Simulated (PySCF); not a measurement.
**C₆H₆Cl₂Si: density, localisation and related maps**

Input file:

```
{"job": {"kind": "nmr", "xc": "PBE0", "basis": "pcSseg-1"}, "charge": 0, "multiplicity": 1}
C     -2.392904    -1.134147    -0.773598
C     -1.178885    -0.739914    -0.425341
C      0.163931    -1.327486    -0.407588
C      0.741982    -0.198447     0.089990
Si     2.475071     0.309192     0.565069
Cl     3.024173     1.917664    -0.529589
Cl     3.725062    -1.231283     0.183319
C     -0.565309     0.507198     0.120390
C     -0.983196     1.708172     0.471740
H     -2.574201    -2.123210    -1.159776
H     -3.243296    -0.480450    -0.685505
H      0.544208    -2.291466    -0.688742
H      2.577395     0.651071     1.978599
H     -2.019491     1.990023     0.393471
H     -0.298956     2.451073     0.845649
```

Command:

```sh
OMP_NUM_THREADS=1 python probes_run.py task.json out
```

Geometry: GFN2-xTB.

Computed with PBE0/pcSseg-1, SCF density, gas phase, non-relativistic (PySCF).

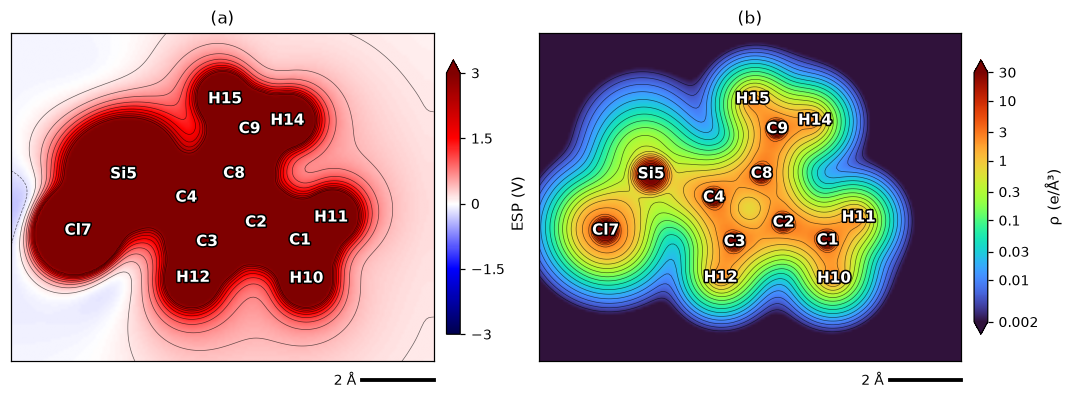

Figure 1. (a) molecular electrostatic potential; (b) total electron density on the plane of atoms C2, C8 and C9.

Question: What does the map show?

Answer: The plane passes through C, Si, Cl and H nuclei.
C–C (1.32 Å): ρ at the midpoint is about 2.3 e/Å³.
C–Si (1.87 Å): ρ at the midpoint is about 0.97 e/Å³.
Si–Cl (2.02 Å): ρ is about 0.97 e/Å³ halfway.
C–H (1.07 Å): ρ at the midpoint is about 2.1 e/Å³.
C–C (1.36 Å): the density is about 2.2 e/Å³ at the midpoint.
In this plane, outside the dense part of the molecule, the potential is most negative (−0.4 V) near Cl7.

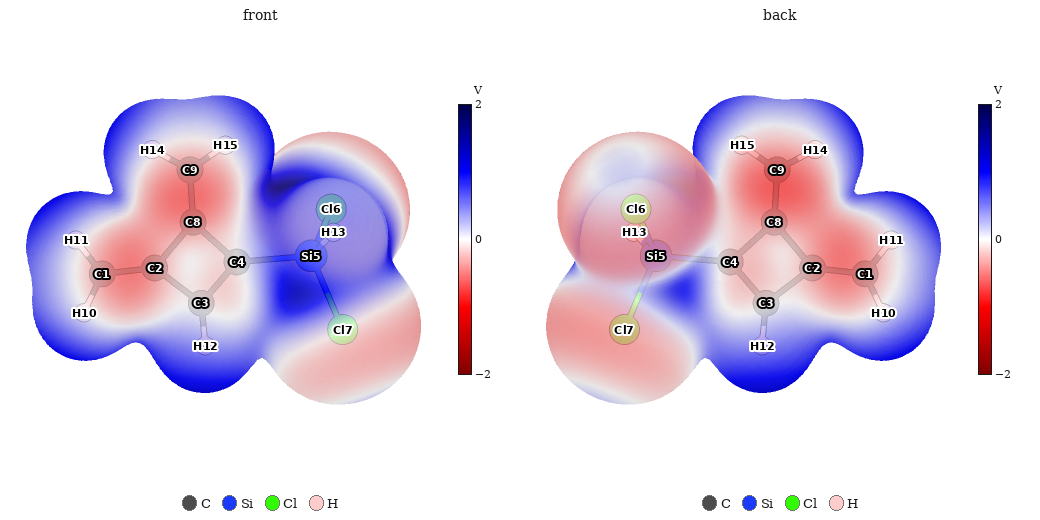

Figure 2. The molecular electrostatic potential painted on the density surface at 0.002 e/bohr³, seen from the front and from behind; the colour scale runs from red (negative) to blue (positive).

Question: Where is the surface potential most negative and most positive?

Answer: The most negative region (about −0.6 V) lies over the π face of C8 and C9, the most positive (about +1.4 V) over Si5.

Question: What dipole moment does the calculation give?

Answer: Its dipole moment is 1.95 D.

Timing: the PBE0/pcSseg-1 NMR shielding run behind this (15 atoms in its input) took 33 s (wall time) on one thread of Intel Xeon 6975P-C, with a peak memory of 0.94 GiB. The host was shared with other jobs.
